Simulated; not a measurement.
# Simulated STM of Rh(100)-c(2x2)-S, hollow site, part 3 of 4

Wanted: filled- and empty-state images of Rh(100)-c(2x2)-S, hollow site.

Plane-wave DFT, PBEsol, built-in PAW (the session's first sound run).

So far, work function, upper face (eV): step 2 (relaxation) 5.03; step 3 (band densities for the images) 5.00.

### Step 4. Another functional: hamiltonian.xc = "pbe"

This step: plane-wave DFT, PBE, built-in PAW; Tersoff-Hamann images, but for the change named below.

The geometry is kept and the functional is PBE; other changes against the main runs: but for the change named below files.

The input, input.yaml:

```yaml
crystal:
  lattice:
    - [3.8, 0.0, 0.0]
    - [0.0, 3.8, 0.0]
    - [0.0, 0.0, 24.3537641912]
  atoms:
    - { symbol: Rh, position: [0.0, 0.5, 0.3490220211] }
    - { symbol: Rh, position: [0.5, 0.0, 0.3490220211] }
    - { symbol: Rh, position: [0.0, 0.0, 0.4270387082] }
    - { symbol: Rh, position: [0.5, 0.5, 0.4270387082] }
    - { symbol: Rh, position: [0.0, 0.5, 0.5036475758] }
    - { symbol: Rh, position: [0.5, 0.0, 0.5022511224] }
    - { symbol: Rh, position: [0.0, 0.0, 0.5827166463] }
    - { symbol: Rh, position: [0.5, 0.5, 0.5827166463] }
    - { symbol: S, position: [0.5, 0.0, 0.6358110101] }
kpoints:
  mp_grid: { grid: [16, 16, 1] }
hamiltonian:
  xc: pbe
scf:
  occupations: { method: fermi_dirac, width: 0.05 }
  convergence: { dr2_threshold: 1.0e-09 }
  n_extra_bands: 20
efield:
  axis: 3
  dipole_correction: true
  ramp_position: 0.97
  ramp_width: 0.06
output:
  band_densities: [{ e_range: [-0.7, 0] }, { e_range: [0, 0.7] }]
  write_potential: true
  write_density: true
  volumetric_format: npy
```

The run is started by

```sh
$ dft run input.yaml --threads 4 --pin off --max-ram 6144MiB --backend cpu --events-out ev --progress --plain --runs-dir out
```

Numbers of over 12 decimals in the logs are rounded to 6 here.

The program printed:

```text
[...]
Crystal: 9 atoms, lattice volume = 351.668 Å³
Basis set: ecut = 420 eV, 6873 PW (Γ)
Bands: 91, of which v1, the nominal top of the filled ones, is band 71 counted from 1 (70 counted from 0)
Symmetry: 8 space group operations
[...]
k-points: 45 of 256
[...]
SCF iter   1: F=—  HF=-52123.658848 eV  |F-HF|=—  |Δ(HF+E_count)|=         —  Δρ=8.74e-3  dr2=2.44e0  ethr=1.77e-3  p=0.042 e·Å  D=2.15e-2 V/Å  ΔV_dip=-0.52 eV  dr2_dipole=8.44e-1  V_vac-E_F(+/−)=4.30/4.82 eV  ⟨swp⟩=7.6  Hψ=18568  notcnv=0  defer=159
[...]
SCF iter  11: F=-52123.583829 eV  HF=-52123.583829 eV  |F-HF|=9.39e-10  |Δ(HF+E_count)|=   2.05e-8  Δρ=2.10e-7  dr2=1.67e-10  ethr=1.00e-12  p=0.000 e·Å  D=1.83e-4 V/Å  ΔV_dip=-0.00 eV  dr2_dipole=1.26e-12  V_vac-E_F(+/−)=4.95/4.95 eV  ⟨swp⟩=14.6  Hψ=15948  notcnv=0
SCF 1 converged in 11 iterations: F = -52123.583829 eV  dr2 = 1.67e-10
[...]
SCF converged after 11 iterations
Free energy (F): -52123.583829 eV
[...]
Internal energy: -52123.491410 eV  (E = F + TS)
E sigma→0 (E₀):  -52123.537619 eV
Entropy (-TS):   -0.092419 eV (-10.269 meV/atom)
Fermi energy:    4.255272 eV
Dipole field:    D = 0.000184 V/Å  (p = 0.000358 e·Å, saw-weighted, corrected)
Work function:   Φ+ = 4.9467 eV   Φ− = 4.9512 eV
[...]
--- Band table (eV; the first three rows and the last of 45) ---
  k-point 0: bands = [... 67 lower, 4.3270, 4.3624, 4.8107, 4.8107, 4.8353, 4.8634, 5.1665, 5.1694, ... 16 higher]
  k-point 1: bands = [... 67 lower, 4.3074, 4.3398, 4.6625, 4.7939, 4.8088, 4.9237, 4.9926, 5.1015, ... 16 higher]
  k-point 2: bands = [... 67 lower, 4.1982, 4.3244, 4.4676, 4.5749, 4.7183, 4.8260, 4.9165, 4.9572, ... 16 higher]
  k-point 44: bands = [... 67 lower, 3.7285, 3.7527, 4.4551, 4.4551, 4.5026, 4.5354, 4.7285, 4.7285, ... 16 higher]
--- Band densities, each state counted as filled ---
  window                                       electrons  max residual (eV)  cut levels
  e_range: [-0.7, 0]                            8.179688             4.6e-6           0
  e_range: [0, 0.7]                             9.500000             4.5e-4           0
```

Run time: 58 s. Hardware: 4 threads of Arm Neoverse V2, shared host; peak memory 1.8 GiB; 3.8 min of CPU time.

Numbers from this step:

- energy at zero smearing: -52123.5376 eV
- work function, upper face: 4.947 eV
- dipole along the normal: 3.58e-4 e·Å
- decay constant at -0.7 V: 1.244 Å⁻¹
- decay constant at +0.7 V: 1.152 Å⁻¹

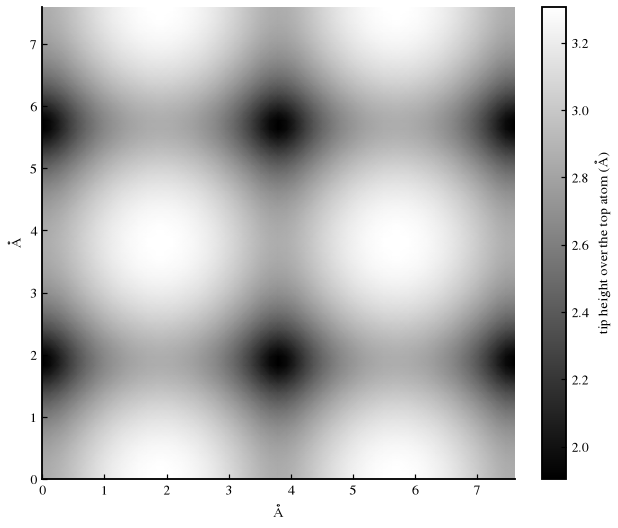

Tip height over the top atom over a1 and a2. Constant current at the density 2.832e-05 e/Å^3, sample bias -0.7 V. The cell is repeated, with its origin at the lower left corner.

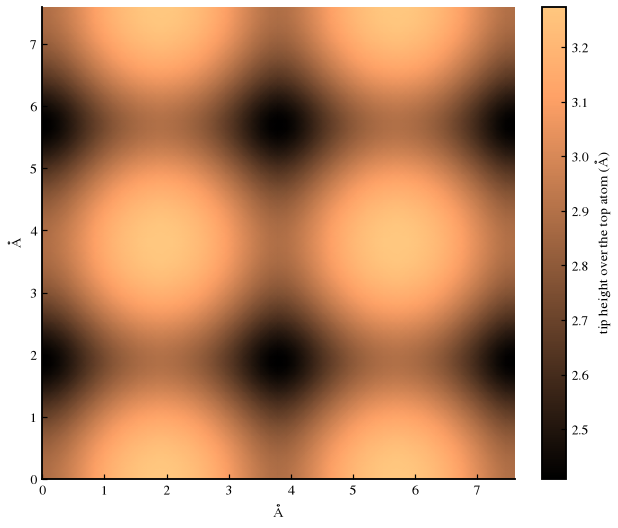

Tip height over the top atom over a1 and a2. Constant current at the density 4.472e-05 e/Å^3, sample bias +0.7 V. The cell is repeated, with its origin at the lower left corner.

The work function comes to 4.95 eV, -0.05 eV from the first level.

### Step 5. Another functional: hamiltonian.xc = "r2scan"

This step: plane-wave DFT, r2SCAN, built-in PAW; Tersoff-Hamann images, but for the change named below.

The geometry is kept and the functional is r2SCAN; other changes against the main runs: but for the change named below files and cutoff 420 → 500.

input.yaml, as its differences from that of step 4:

```diff
@@ -18,3 +18,3 @@
 hamiltonian:
-  xc: pbe
+  xc: r2scan
 scf:
```

The program printed:

```text
[...]
Crystal: 9 atoms, lattice volume = 351.668 Å³
Basis set: ecut = 500 eV, 8873 PW (Γ), exchange–correlation on 120×120×720 points (64 copies of the dense FFT grid, shifted against one another)
Bands: 91, of which v1, the nominal top of the filled ones, is band 71 counted from 1 (70 counted from 0)
Symmetry: 8 space group operations
[...]
k-points: 45 of 256
[...]
SCF iter   1: F=—  HF=-52226.229743 eV  |F-HF|=—  |Δ(HF+E_count)|=         —  Δρ=1.03e-2  dr2=1.63e0  dr2_τ=1.12e-1  ethr=1.77e-3  p=0.042 e·Å  D=2.15e-2 V/Å  ΔV_dip=-0.52 eV  dr2_dipole=5.70e-1  V_vac-E_F(+/−)=4.51/5.03 eV  ⟨swp⟩=7.7  Hψ=18570  notcnv=0  defer=156
[...]
SCF iter  16: F=-52226.280734 eV  HF=-52226.280734 eV  |F-HF|=4.87e-10  |Δ(HF+E_count)|=  2.04e-10  Δρ=1.72e-7  dr2=4.41e-10  dr2_τ=8.49e-12  ethr=1.00e-12  p=-0.012 e·Å  D=-6.29e-3 V/Å  ΔV_dip=0.15 eV  dr2_dipole=7.89e-11  V_vac-E_F(+/−)=5.09/4.94 eV  ⟨swp⟩=5.4  Hψ=10552  notcnv=0
SCF 1 converged in 16 iterations: F = -52226.280734 eV  dr2 = 4.41e-10
[...]
SCF converged after 16 iterations
an eigenvalue changed by more than its tolerance at an iteration that met the thresholds in force, so the SCF went on 2 times, its first undamped step at iteration 13: the last check found none over its tolerance
Free energy (F): -52226.280734 eV
[...]
Internal energy: -52226.195041 eV  (E = F + TS)
E sigma→0 (E₀):  -52226.237887 eV
Entropy (-TS):   -0.085693 eV (-9.521 meV/atom)
Fermi energy:    4.143147 eV
Dipole field:    D = -0.006299 V/Å  (p = -0.012242 e·Å, saw-weighted, corrected)
Work function:   Φ+ = 5.0951 eV   Φ− = 4.9416 eV
[...]
--- Band table (eV; the first three rows and the last of 45) ---
  k-point 0: bands = [... 67 lower, 4.2119, 4.2159, 4.7180, 4.7428, 4.7428, 4.8171, 5.0868, 5.1128, ... 16 higher]
  k-point 1: bands = [... 67 lower, 4.1731, 4.2155, 4.5823, 4.6990, 4.7256, 4.8767, 4.9248, 5.0341, ... 16 higher]
  k-point 2: bands = [... 67 lower, 4.0477, 4.1961, 4.3613, 4.4955, 4.6101, 4.7581, 4.8486, 4.9042, ... 16 higher]
  k-point 44: bands = [... 67 lower, 3.6061, 3.6858, 4.3798, 4.3798, 4.4077, 4.4324, 4.6522, 4.6524, ... 16 higher]
--- Band densities, each state counted as filled ---
  window                                       electrons  max residual (eV)  cut levels
  e_range: [-0.7, 0]                            7.968750             3.0e-6           0
  e_range: [0, 0.7]                             9.117188             4.9e-4           0
```

The job ended after 2.5 min (4 threads; peak memory 2.8 GiB; 9.9 min of CPU time).

Numbers from this step:

- energy at zero smearing: -52226.2379 eV
- work function, upper face: 5.095 eV
- work function, lower face: 4.942 eV
- dipole along the normal: -0.01224 e·Å
- decay constant at -0.7 V: 1.280 Å⁻¹
- decay constant at +0.7 V: 1.219 Å⁻¹
- step between the vacuum levels: 0.1534 eV

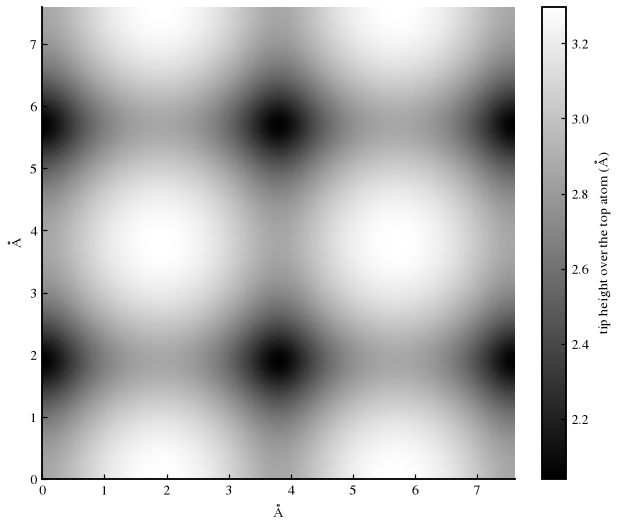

Tip height over the top atom over a1 and a2. Constant current at the density 2.222e-05 e/Å^3, sample bias -0.7 V. The cell is repeated, with its origin at the lower left corner.

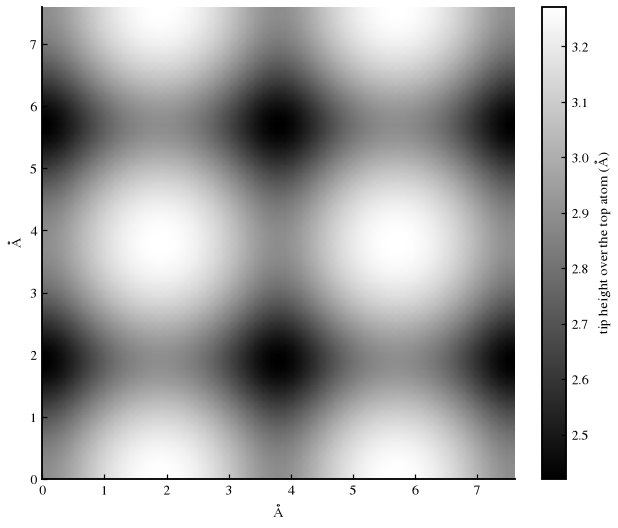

Tip height over the top atom over a1 and a2. Constant current at the density 2.871e-05 e/Å^3, sample bias +0.7 V. The cell is repeated, with its origin at the lower left corner.

The work function comes to 5.10 eV, +0.10 eV from the first level.

### Step 6. The same run with other settings

This step: plane-wave DFT, PBEsol, built-in PAW; Tersoff-Hamann images.

A run with a changed input: it repeats the earlier run that gave the images with kpoints.mp_grid.grid from [16, 16, 1] to [4, 4, 1]; its output block differs too.

input.yaml, as its differences from that of step 5:

```diff
@@ -16,5 +16,5 @@
 kpoints:
-  mp_grid: { grid: [16, 16, 1] }
+  mp_grid: { grid: [4, 4, 1] }
 hamiltonian:
-  xc: r2scan
+  xc: pbesol
 scf:
```

The program printed:

```text
[...]
Crystal: 9 atoms, lattice volume = 351.668 Å³
Basis set: ecut = 420 eV, 6873 PW (Γ)
Bands: 91, of which v1, the nominal top of the filled ones, is band 71 counted from 1 (70 counted from 0)
Symmetry: 8 space group operations
[...]
k-points: 6 of 16
[...]
SCF iter   1: F=—  HF=-51592.982274 eV  |F-HF|=—  |Δ(HF+E_count)|=         —  Δρ=1.21e-2  dr2=3.81e0  ethr=1.77e-3  p=0.042 e·Å  D=2.15e-2 V/Å  ΔV_dip=-0.52 eV  dr2_dipole=1.11e0  V_vac-E_F(+/−)=4.32/4.84 eV  ⟨swp⟩=8.2  Hψ=2523  notcnv=0  defer=13
[...]
SCF iter  14: F=-51592.853229 eV  HF=-51592.853229 eV  |F-HF|=4.95e-10  |Δ(HF+E_count)|=   3.46e-9  Δρ=1.16e-7  dr2=6.22e-11  ethr=1.00e-12  p=0.016 e·Å  D=8.22e-3 V/Å  ΔV_dip=-0.20 eV  dr2_dipole=7.43e-12  V_vac-E_F(+/−)=4.97/5.17 eV  ⟨swp⟩=3.7  Hψ=967  notcnv=0
SCF 1 converged in 14 iterations: F = -51592.853229 eV  dr2 = 6.22e-11
[...]
SCF converged after 14 iterations
Free energy (F): -51592.853229 eV
[...]
Internal energy: -51592.759999 eV  (E = F + TS)
E sigma→0 (E₀):  -51592.806614 eV
Entropy (-TS):   -0.093230 eV (-10.359 meV/atom)
Fermi energy:    4.148776 eV
Dipole field:    D = 0.008219 V/Å  (p = 0.015973 e·Å, saw-weighted, corrected)
Work function:   Φ+ = 4.9660 eV   Φ− = 5.1661 eV
[...]
--- Band table (eV; the first three rows and the last of 6) ---
  k-point 0: bands = [... 67 lower, 4.1920, 4.2313, 4.6614, 4.6614, 4.6908, 4.7304, 4.9846, 5.0439, ... 16 higher]
  k-point 1: bands = [... 67 lower, 3.6332, 3.7020, 3.9957, 4.1129, 4.1648, 4.2876, 4.3026, 4.5996, ... 16 higher]
  k-point 2: bands = [... 67 lower, 2.9671, 3.0651, 3.1567, 3.1605, 3.4955, 3.8469, 4.3066, 4.4077, ... 16 higher]
  k-point 5: bands = [... 67 lower, 3.5788, 3.6000, 4.2920, 4.2920, 4.3431, 4.3955, 4.5770, 4.5770, ... 16 higher]
--- Band densities, each state counted as filled ---
  window                                       electrons  max residual (eV)  cut levels
  e_range: [-0.7, 0]                            8.500000             3.1e-6           0
  e_range: [0, 0.7]                            10.875000             1.3e-4           0
```

Elapsed: 7.4 s, on 4 threads; peak memory 0.87 GiB; 28 s of CPU time.

```tsv
quantity	this run	earlier run	difference
work function, upper face (eV)	4.966	4.998	-0.032
work function, lower face (eV)	5.166	5.077	0.089
dipole along the normal (e·Å)	0.01597	0.006335	0.0096
decay constant at -0.7 V (Å⁻¹)	1.298	1.252	0.045
corrugation at -0.7 V, setpoint from 3 Å (Å)	1.336	1.436	-0.10
decay constant at +0.7 V (Å⁻¹)	1.107	1.161	-0.054
corrugation at +0.7 V, setpoint from 3 Å (Å)	0.7306	0.8900	-0.16
```

What moves beyond 0.01 in its unit (for the dipole 0.5 % and 5e-5 e·Å, for corrugations under 0.1 Å a tenth of their size): dipole along the normal (+0.00964 e·Å), corrugation at +0.7 V, setpoint from 3 Å (-0.159 Å), corrugation at -0.7 V, setpoint from 3 Å (-0.1 Å), work function, lower face (+0.089 eV) and decay constant at +0.7 V (-0.0537 Å⁻¹), among others.

The change shows in the results, which are not taken further.

(Part 3 of 4 ends here.)

[Logs are printed without paths, hosts, clocks, repeated set-up lines and the standing remarks that a program may print on its own settings, such as how far it seeks lower states.]

[Hosts, paths, dates, database ids (printed as entryN), source tags and the programs' standing remarks are cut or masked in the printed files.]
